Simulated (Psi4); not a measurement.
**Run report: SiHF$_{2}$, geometry relaxation (part 1 of 4)**

System: SiHF$_{2}$, multiplicity 2.
Method: wB97X-D/def2-SVP, UKS (Psi4 1.11).

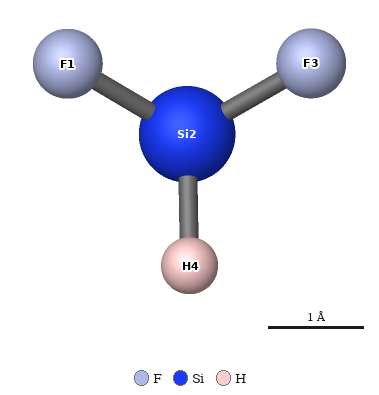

The structure as given in the input (ball-and-stick view, seen on its broad side; atoms are numbered from 1 in the order of the input). Bond lengths as drawn: F–Si 1.59 Å and H–Si 1.47 Å.

Results in brief

| quantity | value |
| --- | --- |
| outcome | converged |
| total energy | −489.518754 hartree |
| dispersion energy | −0.000498 hartree |
| basis functions | 51 |
| ⟨S²⟩ | 0.752 |
| dipole moment | 1.64 D |
| hardware | 1 thread of AMD EPYC 7571, 32 GiB of memory available, shared host |
| wall time | 33 s |
| peak memory | 0.36 GiB |

The input (f2hsi.py)
```python
import psi4

psi4.set_memory('1600 MB')
psi4.set_num_threads(1)
psi4.core.set_output_file('f2hsi.out', False)

mol = psi4.geometry("""
0 2
F     -2.03903339     1.01705060     1.85329220
Si    -0.00986437    -0.00102045    -0.10221529
F      2.35767900    -0.98377252     1.44924986
H     -1.11582658    -2.15190673    -1.48589165
units au
symmetry c1
""")

psi4.set_options({
    'basis': 'def2-SVP',
    'reference': 'uks',
    'geom_maxiter': 50,
})

e = psi4.optimize('wb97x-d')
print('E =', round(e, 9))
print(mol.to_string(dtype='xyz', units='Angstrom'))
for k, v in sorted(psi4.core.scalar_variables().items()):
    print(f'{k:45s} {v:18.10f}')
```

Launch command:
```bash
python f2hsi.py
```

What the program printed
```
gradient() will perform analytic gradient computation.

   => Loading Basis Set <=

    Name: DEF2-SVP
    Role: ORBITAL
    Keyword: BASIS

   => WB97X-D: Empirical Dispersion <=

    Chai and Head-Gordon Dispersion Correction

        s6 =       1.000000

         ---------------------------------------------------------
                                   SCF
                              UKS Reference
                        1 Threads,   1525 MiB Core
         ---------------------------------------------------------

  ==> Geometry <==

    Molecular point group: c1
    Full point group: C1

    Geometry (in Bohr), charge = 0, multiplicity = 2:

       Center              X                  Y                   Z               Mass
    ------------   -----------------  -----------------  -----------------  -----------------
         F           -2.108503632220     1.040416197832     0.981621864226    18.998403162730
         SI          -0.079334612220     0.022345147832    -0.973885625774    27.976926534650
         F            2.288208757780    -0.960406922168     0.577579524226    18.998403162730
         H           -1.185296822220    -2.128541132168    -2.357561985774     1.007825032230

  Running in c1 symmetry.

  Rotational constants: A =      0.97458  B =      0.26403  C =      0.21486 [cm^-1]
  Rotational constants: A =  29217.26466  B =   7915.54387  C =   6441.19430 [MHz]
  Nuclear repulsion =  109.670577661024538

  Charge       = 0
  Multiplicity = 2
  Electrons    = 33
  Nalpha       = 17
  Nbeta        = 16

  ==> Algorithm <==

  SCF Algorithm Type is DF.
  DIIS enabled.
  MOM disabled.
  Fractional occupation disabled.
  Guess Type is SAD.
  Energy threshold   = 1.00e-08
  Density threshold  = 1.00e-08
  Integral threshold = 1.00e-12

  ==> Primary Basis <==

  Basis Set: DEF2-SVP
    Blend: DEF2-SVP
    Number of shells: 23
    Number of basis functions: 51
    Number of Cartesian functions: 54
    Spherical Harmonics?: true
    Max angular momentum: 2

  ==> DFT Potential <==

   => LibXC <=

    Version 7.1.2

   => Composite Functional: WB97X-D <=

    wB97X-D Hyb-GGA Exchange-Correlation Functional

    Deriv               =              1
    GGA                 =           TRUE
    Meta                =          FALSE

    Exchange Hybrid     =           TRUE
    MP2 Hybrid          =          FALSE

   => Exchange-Correlation Functionals <=

    1.0000   wB97X-D range-separated functional

   => Exact (HF) Exchange <=

    0.7780            HF,LR [omega = 0.2000]
    0.2220               HF

   => LibXC Density Thresholds  <==

    XC_HYB_GGA_XC_WB97X_D:  1.00E-14

   => Molecular Quadrature <=

    Radial Scheme          =       TREUTLER
    Pruning Scheme         =           NONE
    Nuclear Scheme         =       TREUTLER

    Blocking Scheme        =         OCTREE
    BS radius alpha        =              1
    Pruning alpha          =              1
    Radial Points          =             75
    Spherical Points       =            302
    Total Points           =          87304
    Total Blocks           =            702
    Max Points             =            255
    Max Functions          =             50
    Weights Tolerance      =       1.00E-15

   => Loading Basis Set <=

    Name: (DEF2-SVP AUX)
    Role: JKFIT
    Keyword: DF_BASIS_SCF

  ==> Integral Setup <==

  DFHelper Memory: AOs need 0.019 GiB; user supplied 1.010 GiB.
  SCF_SUBTYPE=INCORE selected. In-core MEM_DF algorithm will be used.
  Using in-core AOs.

  ==> MemDFJK: Density-Fitted J/K Matrices <==

    J tasked:                   Yes
    K tasked:                   Yes
    wK tasked:                  Yes
    Omega:                2.000E-01
    Memory [MiB]:              1034
    Algorithm:                 Core
    Schwarz Cutoff:           1E-12
    Mask sparsity (%):       0.3845
    Fitting Condition:        1E-10

   => Auxiliary Basis Set <=

  Basis Set: (DEF2-SVP AUX)
    Blend: DEF2-UNIVERSAL-JKFIT
    Number of shells: 94
    Number of basis functions: 300
    Number of Cartesian functions: 361
    Spherical Harmonics?: true
    Max angular momentum: 4

  Cached 100.0% of DFT collocation blocks in 0.108 [GiB].

  Minimum eigenvalue in the overlap matrix is 3.6181613368E-02.
  Reciprocal condition number of the overlap matrix is 1.0410443854E-02.
    Using symmetric orthogonalization.

  ==> Pre-Iterations <==

  SCF Guess: Superposition of Atomic Densities via on-the-fly atomic UHF (no occupation information).

   -------------------------
    Irrep   Nso     Nmo
   -------------------------
     A         51      51
   -------------------------
    Total      51      51
   -------------------------

  ==> Iterations <==

                           Total Energy        Delta E     RMS |[F,P]|

   @DF-UKS iter SAD:  -488.93602584449053   -4.88936e+02   0.00000e+00
   @DF-UKS iter   1:  -489.44237192520535   -5.06346e-01   9.18512e-03 DIIS/ADIIS
   @DF-UKS iter   2:  -489.42340366223294    1.89683e-02   1.08027e-02 DIIS/ADIIS
   @DF-UKS iter   3:  -489.51679469259579   -9.33910e-02   2.31693e-04 DIIS/ADIIS
   @DF-UKS iter   4:  -489.51695842614112   -1.63734e-04   5.39305e-05 DIIS
   @DF-UKS iter   5:  -489.51697281411765   -1.43880e-05   1.85111e-05 DIIS
   @DF-UKS iter   6:  -489.51697477393117   -1.95981e-06   4.77050e-06 DIIS
   @DF-UKS iter   7:  -489.51697491656347   -1.42632e-07   1.38204e-06 DIIS
   @DF-UKS iter   8:  -489.51697492764652   -1.10830e-08   3.05430e-07 DIIS
   @DF-UKS iter   9:  -489.51697492804647   -3.99950e-10   1.67062e-07 DIIS
   @DF-UKS iter  10:  -489.51697492809052   -4.40536e-11   6.84693e-08 DIIS
   @DF-UKS iter  11:  -489.51697492810194   -1.14255e-11   1.16224e-08 DIIS
   @DF-UKS iter  12:  -489.51697492810263   -6.82121e-13   2.33545e-09 DIIS
  Energy and wave function converged.

  ==> Post-Iterations <==

   Electrons on quadrature grid:
      Nalpha   =   16.9999321444 ; deviation = -6.786e-05
      Nbeta    =   15.9999354549 ; deviation = -6.455e-05
      Ntotal   =   32.9998675993 ; deviation = -1.324e-04

   @Spin Contamination Metric:   1.398551197E-03
   @S^2 Expected:                7.500000000E-01
   @S^2 Observed:                7.513985512E-01
   @S   Expected:                5.000000000E-01
   @S   Observed:                5.000000000E-01

    Orbital Energies [Eh]
    ---------------------

    Alpha Occupied:

       1A    -66.348445     2A    -24.821300     3A    -24.821218
       4A     -5.477016     5A     -3.826168     6A     -3.826054
       7A     -3.822683     8A     -1.298450     9A     -1.278921
      10A     -0.671680    11A     -0.593825    12A     -0.577818
      13A     -0.566071    14A     -0.534186    15A     -0.518313
      16A     -0.494143    17A     -0.312620

    Alpha Virtual:

      18A      0.101863    19A      0.122503    20A      0.177542
      21A      0.254524    22A      0.407008    23A      0.486416
      24A      0.501386    25A      0.537316    26A      0.541830
      27A      0.572513    28A      0.650356    29A      0.899197
      30A      0.932807    31A      1.275701    32A      1.279182
      33A      1.279488    34A      1.360782    35A      1.361025
      36A      1.380036    37A      1.544668    38A      1.618666
      39A      1.753719    40A      1.834663    41A      2.167641
      42A      3.115909    43A      3.127635    44A      3.133762
      45A      3.137996    46A      3.147615    47A      3.224477
      48A      3.248094    49A      3.349485    50A      3.564440
      51A      3.676443

    Beta Occupied:

       1A    -66.345140     2A    -24.819046     3A    -24.818967
       4A     -5.473216     5A     -3.823643     6A     -3.820870
       7A     -3.817203     8A     -1.292910     9A     -1.273426
      10A     -0.658412    11A     -0.587137    12A     -0.571110
      13A     -0.552252    14A     -0.523840    15A     -0.515807
      16A     -0.477014

    Beta Virtual:

      17A     -0.050714    18A      0.116187    19A      0.137209
      20A      0.188809    21A      0.263671    22A      0.426483
      23A      0.492309    24A      0.513205    25A      0.555714
      26A      0.571513    27A      0.599977    28A      0.685525
      29A      0.908810    30A      0.950829    31A      1.278046
      32A      1.281949    33A      1.287101    34A      1.362983
      35A      1.367305    36A      1.382705    37A      1.554865
      38A      1.634390    39A      1.761360    40A      1.838202
      41A      2.181171    42A      3.118390    43A      3.131013
      44A      3.138305    45A      3.142147    46A      3.150977
      47A      3.229487    48A      3.254160    49A      3.353203
      50A      3.568985    51A      3.681239

    Final Occupation by Irrep:
              A
    DOCC [    16 ]
    SOCC [     1 ]
    NA   [    17 ]
    NB   [    16 ]

  @DF-UKS Final Energy:  -489.51697492810263

   => Energetics <=

    Nuclear Repulsion Energy =            109.6705776610245380
    One-Electron Energy =                -898.4142635711027651
    Two-Electron Energy =                 329.5609230944457408
    DFT Exchange-Correlation Energy =     -30.3337347054919633
    Empirical Dispersion Energy =          -0.0004774069781343
    VV10 Nonlocal Energy =                  0.0000000000000000
    Total Energy =                       -489.5169749281026270

  UHF NO Occupations:
  HONO-2 :   15  A 1.9999048
  HONO-1 :   16  A 1.9994748
  HONO-0 :   17  A 1.0000000
  LUNO+0 :   18  A 0.0005252
  LUNO+1 :   19  A 0.0000952
  LUNO+2 :   20  A 0.0000313
  LUNO+3 :   21  A 0.0000218

Computation Completed

Properties will be evaluated at   0.000000,   0.000000,   0.000000 [a0]

Properties computed using the SCF density matrix

 Multipole Moments:

 ------------------------------------------------------------------------------------
     Multipole            Electronic (a.u.)      Nuclear  (a.u.)        Total (a.u.)
 ------------------------------------------------------------------------------------

 L = 1.  Multiply by 2.5417464519 to convert [e a0] to [Debye]
 Dipole X            :          0.6158805           -0.6786353           -0.0627548
 Dipole Y            :          1.0670640           -1.0956256           -0.0285616
 Dipole Z            :          1.4178874           -1.9591483           -0.5412608
 Magnitude           :                                                    0.5456347

 ------------------------------------------------------------------------------------

	total time  =          8 seconds =       0.13 minutes

         ------------------------------------------------------------
                                   SCF GRAD
         ------------------------------------------------------------

  ==> Geometry <==

    Molecular point group: c1
    Full point group: C1

    Geometry (in Bohr), charge = 0, multiplicity = 2:

       Center              X                  Y                   Z               Mass
    ------------   -----------------  -----------------  -----------------  -----------------
         F           -2.108503632220     1.040416197832     0.981621864226    18.998403162730
         SI          -0.079334612220     0.022345147832    -0.973885625774    27.976926534650
         F            2.288208757780    -0.960406922168     0.577579524226    18.998403162730
         H           -1.185296822220    -2.128541132168    -2.357561985774     1.007825032230

  Nuclear repulsion =  109.670577661024538

  ==> Basis Set <==

  Basis Set: DEF2-SVP
    Blend: DEF2-SVP
    Number of shells: 23
    Number of basis functions: 51
    Number of Cartesian functions: 54
    Spherical Harmonics?: true
    Max angular momentum: 2

  ==> DFJKGrad: Density-Fitted SCF Gradients <==

    Gradient:                    1
    J tasked:                  Yes
    K tasked:                  Yes
    wK tasked:                 Yes
    Omega:               2.000E-01
    Integrals threads:           1
    Memory [MiB]:             1144
    Schwarz Cutoff:          1E-12
    Fitting Condition:       1E-10

   => Auxiliary Basis Set <=

  Basis Set: (DEF2-SVP AUX)
    Blend: DEF2-UNIVERSAL-JKFIT
    Number of shells: 94
    Number of basis functions: 300
    Number of Cartesian functions: 361
    Spherical Harmonics?: true
    Max angular momentum: 4

   => Molecular Quadrature <=

    Radial Scheme          =       TREUTLER
    Pruning Scheme         =           NONE
    Nuclear Scheme         =       TREUTLER

    Blocking Scheme        =         OCTREE
    BS radius alpha        =              1
    Pruning alpha          =              1
    Radial Points          =             75
    Spherical Points       =            302
    Total Points           =          87304
    Total Blocks           =            702
    Max Points             =            255
    Max Functions          =             50
    Weights Tolerance      =       1.00E-15

  -Total Gradient:
     Atom            X                  Y                   Z
    ------   -----------------  -----------------  -----------------
       1        0.016810686216    -0.007339433176    -0.016651388247
       2       -0.001386659618    -0.008729995552     0.028208607094
       3       -0.018856818319     0.008892030481    -0.013369491987
       4        0.003469474642     0.007025061857     0.002965556884

	total time  =          1 seconds =       0.02 minutes

    			-----------------------------------------

    			 OPTKING 3.0: for geometry optimizations

    			        with contributions from

    			-----------------------------------------

	                            ===> Fragment 1 <==

	 Z (Atomic Numbers)          Masses                          Geom
	       9.000000            18.998403         -2.10850363  1.04041620  0.98162186
	      14.000000            27.976927         -0.07933461  0.02234515 -0.97388563
	       9.000000            18.998403          2.28820876 -0.96040692  0.57757952
	       1.000000             1.007825         -1.18529682 -2.12854113 -2.35756199

	 - Coordinate -           - BOHR/RAD -       - ANG/DEG -
	 R(1,2)           =         2.996332           1.585591
	 R(2,3)           =         2.996349           1.585600
	 R(2,4)           =         2.786400           1.474499
	 B(1,2,3)         =         1.884532         107.975734
	 B(1,2,4)         =         1.893959         108.515851
	 B(3,2,4)         =         1.893956         108.515676
	 O(1,2,3,4)       =        -1.005087         -57.587217
	 O(3,2,1,4)       =         1.005088          57.587309
	 O(4,2,1,3)       =        -1.000220         -57.308370

	        --- Internal Coordinate Step in ANG or DEG, aJ/ANG or AJ/DEG ---
	-------------------------------------------------------------------------------
	           Coordinate      Previous         Force          Change          New
	           ----------      --------        ------          ------        ------
	               R(1,2)       1.58559        0.20543        0.02426       1.60985
	               R(2,3)       1.58560        0.20537        0.02426       1.60986
	               R(2,4)       1.47450        0.06683        0.02344       1.49794
	             B(1,2,3)     107.97573       -0.00007       -0.45794     107.51779
	             B(1,2,4)     108.51585       -0.00004       -0.52660     107.98925
	             B(3,2,4)     108.51568       -0.00004       -0.52656     107.98911
	           O(1,2,3,4)     -57.58722       -0.00011       -1.16662     -58.75383
	           O(3,2,1,4)      57.58731        0.00011        1.16660      58.75391
	           O(4,2,1,3)     -57.30837       -0.00010       -1.19795     -58.50632
	-------------------------------------------------------------------------------

	                                 ==> Convergence Check <==

	Measures of convergence in internal coordinates in au.

	Criteria marked as inactive (o), active & met (*), and active & unmet ( ).

	----------------------------------------------------------------------------------------------~
	   Step    Total Energy     Delta E     Max Force     RMS Force      Max Disp      RMS Disp   ~
	----------------------------------------------------------------------------------------------~
	  Convergence Criteria     1.00e-06 *    3.00e-04 *             o    1.20e-03 *             o~
	----------------------------------------------------------------------------------------------~
	     1    -489.51697493   -4.90e+02      2.49e-02      1.21e-02 o    4.58e-02      2.92e-02 o  ~
	----------------------------------------------------------------------------------------------

Next Geometry in Ang
	Fragment 1 (Ang)

	    F  -1.1287568006   0.5581099569   0.5307290041
	   Si  -0.0377782702   0.0230580537  -0.5252601377
	    F   1.2265998410  -0.5137492863   0.3142776257
	    H  -0.6341830481  -1.1396305551  -1.2575788051

    Structure for next step:
    Molecular point group: c1
    Full point group: C1

    Geometry (in Bohr), charge = 0, multiplicity = 2:

    F           -2.137634121639     1.045101653281     1.000359671590
    SI          -0.075983490460     0.034000093289    -0.995170598019
    F            2.313344858659    -0.980418761579     0.591325846824
    H           -1.203025180652    -2.163162946615    -2.379052315833

gradient() will perform analytic gradient computation.

  ==> Geometry <==

    Molecular point group: c1
    Full point group: C1

    Geometry (in Bohr), charge = 0, multiplicity = 2:
```
